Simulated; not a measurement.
The input:

```
crystal:
  lattice:
    - [0.0, 3.8828279112, 3.8828279112]
    - [3.8828279112, 0.0, 3.8828279112]
    - [3.8828279112, 3.8828279112, 0.0]
  atoms:
    - { symbol: Cm, position: [0.75, 0.75, 0.75], spin: 7.58 }
    - { symbol: Cm, position: [0.5, 0.5, 0.5], spin: 7.58 }
    - { symbol: Pt, position: [0.125, 0.125, 0.125] }
    - { symbol: Pt, position: [0.625, 0.125, 0.125] }
    - { symbol: Pt, position: [0.125, 0.625, 0.125] }
    - { symbol: Pt, position: [0.125, 0.125, 0.625] }
basis:
  ecutwfc: 420
  ecutrho_ratio: 4
kpoints:
  mp_grid: { grid: [6, 6, 6] }
hamiltonian:
  xc: pbe
  hubbard: { sites: [{ species: Cm, l: f, u_eff: 1.0 }] }
scf:
  occupations: { method: gaussian, width: 0.05 }
  lower_state_search: "off"
output:
  forces: true
  stress: true
  eigenvalues: true
  populations: true
  hubbard: { sites: [{ species: Cm, l: f }] }
  dos: { projected: true, de: 0.02 }
magnetization:
  spin_polarized: true
checkpoint:
  read: start.run
  write: ck
  compress: false
  write_wavefunctions: false
  write_every: 100000
```

Command:
```bash
dft run input.yaml --threads 4 --pin off --max-ram 8192MiB --backend cpu --events-out ev --progress --plain --runs-dir out
```

What will the density of states look like?

It is a metal. The density of states at the Fermi level isn't well fixed here: it changes fast, and within 0.3 eV it runs from 1.9 to 5.7 per eV and cell. By projected weight, the states within 0.3 eV of the Fermi level are Pt 5d (45 %) and Cm 6d (30 %). The two spin channels differ: the cell has a net moment of 14.1 μB, with spin up in the majority. Over the range shown, the centre of the Cm 5f weight lies 1.2 eV below the Fermi level, and about 50 % of the shell is filled. The centres of the two spins are 4.9 eV apart (the exchange splitting).

The run may have settled in a state above the lowest, so this need not be the ground state. Spin-orbit coupling is left out, which matters for Cm and Pt.

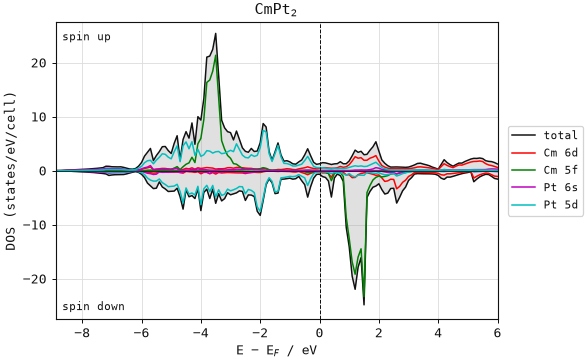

Density of states. Energies are counted from the Fermi level. The partial curves are projected on Löwdin-orthogonalised atomic shells. Spin-down states are drawn negative.

Run time: a run of the PBE+U single point behind this (6 atoms in its input) took 6.8 s on 4 threads of Arm Neoverse V1, with a peak memory of 0.71 GiB. The host was shared, and the program was a development build.
